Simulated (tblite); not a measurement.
**GFN1-xTB run of CH5BNO− (SMILES [BH3-]NC=O)**

Aim: the vertical ionisation energy of CH5BNO− at GFN1-xTB, from 2 runs. 

Program for the calculation: tblite 0.8.0.

## (1) The structure to begin with

CH5BNO−: 9 atoms, total charge -1, spin state singlet. SMILES: `[BH3-]NC=O`. Geometry: relaxed at GFN2-xTB. This is one conformer, not always the lowest.

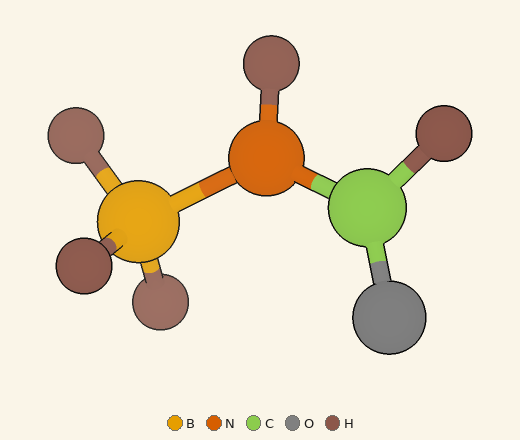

Viewed from a chosen angle; boron amber, nitrogen orange, carbon green, oxygen grey, hydrogen brown.

## (2) Energy and gradient at GFN1-xTB

File script.py:

```python
"""GFN1-xTB energy and gradient with ASE"""
import json
import numpy as np
from ase import Atoms
from tblite.ase import TBLite
from ase.units import Hartree
from ase.units import Debye

system = Atoms(
    symbols=["B", "N", "C", "O", "H", "H", "H", "H", "H"],
    positions=[
        [-0.378250, 0.733820, -0.899230],
        [-0.119080, -0.487600, 0.061710],
        [0.602880, -0.578590, 1.153030],
        [1.272430, 0.268560, 1.724380],
        [-1.138520, 0.313390, -1.756660],
        [-0.895560, 1.633100, -0.280580],
        [0.665950, 1.084270, -1.397170],
        [-0.583500, -1.340010, -0.211570],
        [0.573660, -1.626940, 1.606090],
    ],
)
start = system.get_positions()

system.calc = TBLite(
    method="GFN1-xTB",
    charge=-1,
    multiplicity=1,
    accuracy=0.1,
    spin_polarization=1.0,
)
print(f"Energy: {system.get_potential_energy() / Hartree:.6f} Eh")
print(f"Dipole: {np.linalg.norm(system.get_dipole_moment()) / Debye:.4f} D")
for a, q in zip(system, system.get_charges()):
    print(f"{a.symbol}{a.index + 1} {q:+.4f}")
print("Forces (eV/angstrom):")
for a, F in zip(system, system.get_forces()):
    print(f"{a.symbol:<2} {F[0]:11.6f} {F[1]:11.6f} {F[2]:11.6f}")
json.dump(dict(energy=system.get_potential_energy(), forces=system.get_forces().tolist(), dipole=system.get_dipole_moment().tolist(), charges=system.get_charges().tolist(),
               symbols=system.get_chemical_symbols(), start=start.tolist(), final=system.positions.tolist()), open("results.json", "w"))
```

Run with:

```sh
$ python script.py
```

The log of the run:

```text
------------------------------------------------------------
  cycle        total energy    energy error   density error
------------------------------------------------------------
      1     -14.08154655014  -1.4211448E+01   4.6712154E-01
      2     -14.31236059955  -2.3081405E-01   2.4616156E-01
      3     -14.31503995868  -2.6793591E-03   1.0005445E-01
      4     -14.31570136697  -6.6140829E-04   1.7191878E-02
      5     -14.31668187615  -9.8050918E-04   4.0942113E-03
      6     -14.31669949282  -1.7616668E-05   5.4910753E-04
      7     -14.31669961012  -1.1729917E-07   3.4620997E-04
      8     -14.31670001218  -4.0206772E-07   1.1130079E-04
      9     -14.31670006058  -4.8399320E-08   3.4987119E-05
     10     -14.31670006488  -4.2929411E-09   5.6344065E-06
     11     -14.31670006497  -8.9743324E-11   4.6765908E-07
------------------------------------------------------------

 total:                                   0.008 sec
Energy: -14.316700 Eh
Dipole: 6.0258 D
B1 +0.0293
N2 -0.3767
C3 +0.4422
O4 -0.6381
H5 -0.1957
H6 -0.1650
H7 -0.1661
H8 +0.1549
H9 -0.0849
Forces (eV/angstrom):
B    -0.106492    0.166422   -0.235661
N    -0.196772   -0.187618   -0.196307
C    -0.085567   -0.967157    0.327524
O     0.454643    0.786115    0.291786
H    -0.074680   -0.019599   -0.094496
H    -0.073529    0.146195    0.103561
H     0.164746    0.058773   -0.070887
H     0.014463   -0.039653    0.038761
H    -0.096812    0.056523   -0.164282
```

Run time: 0.35 s. Hardware: 1 thread of Intel Xeon at 2.70GHz, shared host.

## (3) Doublet neutral CH5BNO, same level

File calc.py:

```python
# GFN1-xTB energy and gradient
import json
import numpy as np
from tblite.interface import Calculator
from tblite.interface import symbols_to_numbers

geometry = """
B     -0.378250     0.733820    -0.899230
N     -0.119080    -0.487600     0.061710
C      0.602880    -0.578590     1.153030
O      1.272430     0.268560     1.724380
H     -1.138520     0.313390    -1.756660
H     -0.895560     1.633100    -0.280580
H      0.665950     1.084270    -1.397170
H     -0.583500    -1.340010    -0.211570
H      0.573660    -1.626940     1.606090
"""
lines = [l.split() for l in geometry.strip().splitlines()]
symbols = [l[0] for l in lines]
numbers = np.array(symbols_to_numbers(symbols))
positions = np.array([l[1:4] for l in lines], float) / 0.5291772

tb = Calculator("GFN1-xTB", numbers, positions, charge=0, uhf=1)
tb.set("accuracy", 0.1)
tb.add("spin-polarization", 1.0)
result = tb.singlepoint()

print(f"total energy: {result.get('energy') * 627.5095:.8f} kcal/mol")
eps = np.atleast_2d(result.get("orbital-energies")) * 27.211386
occ = np.atleast_2d(result.get("orbital-occupations"))
filled = occ.sum(axis=0) if eps.shape[0] == 1 else occ[0]
homo = np.nonzero(filled > 0.5)[0].max()
print("  MO   occupation   energy/eV")
for i in range(max(0, homo - 4), min(eps.shape[1], homo + 5)):
    print(f"{i + 1:4d} {filled[i]:10.4f} {eps[0, i]:12.4f}")
mu = result.get("dipole") * 2.541746
print(f"dipole: {np.linalg.norm(mu):.4f} D, components " + " ".join(f"{c:.4f}" for c in mu))
q = result.get("charges")
g = result.get("gradient")
print("atom     charge      dE/dx        dE/dy        dE/dz   (Eh/bohr)")
for i, s in enumerate(symbols):
    print(f"{s:<2}{i + 1:<3} {q[i]:9.4f} {g[i, 0]:12.7f} {g[i, 1]:12.7f} {g[i, 2]:12.7f}")
print(f"gradient norm {np.linalg.norm(g):.6f} Eh/bohr")
out = {k: np.asarray(result.get(k)).tolist() for k in ("energy", "gradient", "charges", "dipole", "orbital-energies", "orbital-occupations")}
out.update(symbols=symbols, positions=(positions * 0.529177210903).tolist())
json.dump(out, open("results.json", "w"))
```

Run with:

```sh
$ python calc.py
```

The log of the run:

```text
------------------------------------------------------------
  cycle        total energy    energy error   density error
------------------------------------------------------------
      1     -13.76734875853  -1.3897250E+01   4.4865704E-01
      2     -14.00194120375  -2.3459245E-01   2.3391422E-01
      3     -14.00349982326  -1.5586195E-03   1.0911752E-01
      4     -14.00344515462   5.4668641E-05   1.8764242E-02
      5     -14.00431701524  -8.7186062E-04   6.6049140E-03
      6     -14.00434985854  -3.2843293E-05   3.3644565E-03
      7     -14.00435394414  -4.0855989E-06   1.5788619E-03
      8     -14.00435506415  -1.1200102E-06   2.3110834E-04
      9     -14.00435511236  -4.8212989E-08   1.2270859E-04
     10     -14.00435512627  -1.3911645E-08   8.7326203E-05
     11     -14.00435511638   9.8946327E-09   8.6053660E-05
     12     -14.00435514075  -2.4376018E-08   2.6699296E-05
     13     -14.00435514302  -2.2681590E-09   1.5741294E-06
------------------------------------------------------------

 total:                                   0.006 sec
total energy: -8787.86589362 kcal/mol
  MO   occupation   energy/eV
   8     1.0000     -14.3215
   9     1.0000     -13.7983
  10     1.0000     -12.5984
  11     1.0000     -12.3461
  12     1.0000     -12.3355
  13     0.0000      -7.0156
  14     0.0000      -3.9412
  15     0.0000      -3.0924
  16     0.0000      -2.9779
dipole: 4.3194 D, components -2.1905 -3.3016 -1.7198
atom     charge      dE/dx        dE/dy        dE/dz   (Eh/bohr)
B 1      0.1502    0.0144177    0.0375211   -0.0000924
N 2     -0.2852    0.0238468   -0.0307969    0.0497814
C 3      0.4742   -0.0351942    0.0154627   -0.0584981
O 4     -0.5042    0.0129012    0.0019623    0.0177620
H 5     -0.1174   -0.0054940   -0.0031576   -0.0049789
H 6      0.0260   -0.0109251   -0.0053988   -0.0023769
H 7      0.0309   -0.0017025   -0.0082774   -0.0081373
H 8      0.2228    0.0003385    0.0017676   -0.0004631
H 9      0.0027    0.0018116   -0.0090830    0.0070034
gradient norm 0.107199 Eh/bohr
```

Run time: 0.18 s. Hardware: 1 thread of Intel Xeon at 2.70GHz, shared host.

## (4) Outcome

Level: GFN1-xTB.

| quantity | value |
| --- | --- |
| singlet CH5BNO−: total energy | -14.31670 Eh |
| singlet CH5BNO−: largest force on an atom | 1.025 eV/Å |
| doublet neutral CH5BNO: total energy | -14.00436 Eh |
| doublet neutral CH5BNO: dipole moment | 4.32 D |
| doublet neutral CH5BNO: HOMO energy (α spin) | -12.34 eV |
| doublet neutral CH5BNO: LUMO energy (α spin) | -7.02 eV |
| doublet neutral CH5BNO: largest force on an atom | 3.599 eV/Å |
| vertical ionisation energy (to the doublet neutral) | 8.499 eV |

In words: Removing an electron at fixed nuclei costs 8.50 eV (820 kJ/mol). The largest force (singlet CH5BNO−) is 1.02 eV/Å: the shape isn't a stationary point for this species at this level. No empirical shift is applied, and without it xTB methods put this difference several eV too high. Mulliken charges (singlet CH5BNO−) run from -0.64 on O4 to +0.44 on C3. Mulliken charges (doublet neutral CH5BNO) run from -0.50 on O4 to +0.47 on C3.
